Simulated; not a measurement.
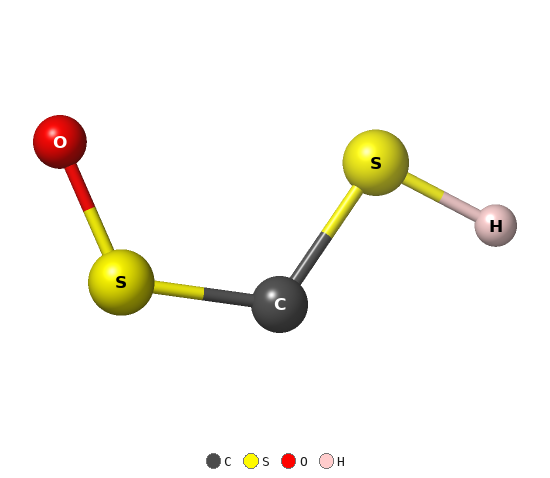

Charge −1, singlet. The geometry was computed by an optimisation with PBE0-D4/def2-TZVPD. No frequency run is at hand to confirm it as a minimum. Properties computed with RHF-CCSD(T), frozen core/def2-TZVPPD.

Computed properties:

The species is CHOS₂⁻.
- T1 diagnostic: 0.026

Time and hardware: the CCSD(T)/def2-TZVPPD run behind this (5 atoms in its input) took 64 s of wall time on 2 threads of Arm Neoverse V2. The host was shared, so the time is rough. The program was a development build.
